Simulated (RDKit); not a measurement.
Geometry relaxation, with input and output: CH4FNSi

The run: geometry relaxation of CH4FNSi, SMILES FC1N[SiH2]1. Method and program: UFF (RDKit 2026.09.1).

The geometry comes from this level: GFN2-xTB.

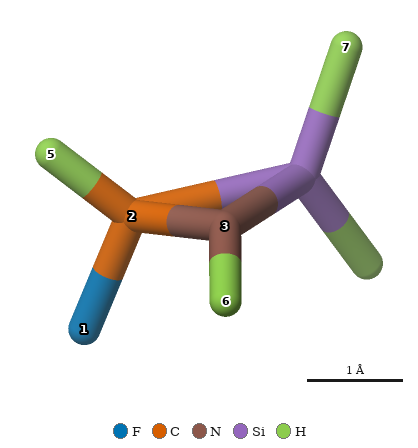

*The input geometry (stick view, seen at a tilt; atoms are numbered from 1 in the order of the input).*

**Input (run.py)**
```python
import json
import numpy as np
from rdkit import Chem
from rdkit.Chem import AllChem

mol = Chem.MolFromMolFile("mol.sdf", removeHs=False)
symbols = [a.GetSymbol() for a in mol.GetAtoms()]
start = mol.GetConformer().GetPositions().copy()

ff = AllChem.UFFGetMoleculeForceField(mol)
e0 = ff.CalcEnergy()
print(f"start   E = {e0:.5f} kcal/mol")
path, flag, n = [], 1, 0
while flag and n < 2000:
    flag = ff.Minimize(maxIts=20, forceTol=0.0001)
    n += 20
    path.append((n, ff.CalcEnergy(), mol.GetConformer().GetPositions().tolist()))
    print(f"{n:5d}   E = {path[-1][1]:.5f} kcal/mol")
print("converged" if flag == 0 else "iteration limit reached")
final = mol.GetConformer().GetPositions()
for a, p in zip(symbols, final):
    print(f"{a:<2} {p[0]:11.5f} {p[1]:11.5f} {p[2]:11.5f}")
print(f"energy gained {e0 - path[-1][1]:.4f} kcal/mol")
json.dump(dict(symbols=symbols, start=start.tolist(), start_energy=e0, energy=path[-1][1], final=final.tolist(), path=path, success=flag == 0), open("results.json", "w"))
```

**File mol.sdf**
```

     RDKit          3D

  8  8  0  0  0  0  0  0  0  0999 V2000
   -1.9117   -0.1725    0.1641 F   0  0  0  0  0  0  0  0  0  0  0  0
   -0.7374    0.5013   -0.1069 C   0  0  1  0  0  0  0  0  0  0  0  0
    0.3114    0.3468    0.8721 N   0  0  0  0  0  0  0  0  0  0  0  0
    0.7776   -0.5272   -0.5369 Si  0  0  0  0  0  4  0  0  0  0  0  0
   -0.9978    1.5248   -0.3638 H   0  0  0  0  0  0  0  0  0  0  0  0
    0.1040    0.1680    1.8410 H   0  0  0  0  0  0  0  0  0  0  0  0
    1.9079    0.1095   -1.1762 H   0  0  0  0  0  0  0  0  0  0  0  0
    0.5460   -1.9507   -0.6934 H   0  0  0  0  0  0  0  0  0  0  0  0
  2  1  1  0
  3  2  1  0
  4  3  1  0
  4  2  1  0
  2  5  1  6
  6  3  1  0
  7  4  1  0
  8  4  1  0
M  END
$$$$
```

Machine: 1 thread of Intel Xeon @ 2.90GHz (Ice Lake), 192 GiB of memory available, shared host.

Launch command:
```bash
python run.py
```

**What the program printed**
```
start   E = 269.57783 kcal/mol
   20   E = 238.26411 kcal/mol
   40   E = 238.23657 kcal/mol
converged
F     -1.85924    -0.16772     0.25729
C     -0.72752     0.54508    -0.10327
N      0.29169     0.51313     0.90440
Si     0.69030    -0.49764    -0.58594
H     -0.84382     1.54278    -0.57411
H      0.01613    -0.16421     1.65187
H      1.78232     0.15114    -1.32650
H      0.65013    -1.92256    -0.22373
energy gained 31.3413 kcal/mol
```

**Trajectory as extended XYZ (Å, eV, eV/Å), 2 frames, from step=20 to step=40**
```
8
Properties=species:S:1:pos:R:3 step=20 energy=10.33211
F    -1.8622   -0.1719    0.2600
C    -0.7317    0.5446   -0.1026
N     0.2904    0.5136    0.9012
Si    0.6844   -0.4942   -0.5905
H    -0.8413    1.5458   -0.5711
H     0.0166   -0.1597    1.6530
H     1.7896    0.1459   -1.3239
H     0.6542   -1.9241   -0.2262
8
Properties=species:S:1:pos:R:3 step=40 energy=10.33091
F    -1.8592   -0.1677    0.2573
C    -0.7275    0.5451   -0.1033
N     0.2917    0.5131    0.9044
Si    0.6903   -0.4976   -0.5859
H    -0.8438    1.5428   -0.5741
H     0.0161   -0.1642    1.6519
H     1.7823    0.1511   -1.3265
H     0.6501   -1.9226   -0.2237
```

**Results in brief**

| quantity | value |
| --- | --- |
| outcome | converged |
| total energy | 0.379654 hartree |
| peak memory | 0.073 GiB |

Run time: the RDKit run behind this (8 atoms in its input) took 0.2 s on one thread of Intel Xeon Platinum 8375C (Ice Lake). The machine was shared with other jobs, which can slow a run.
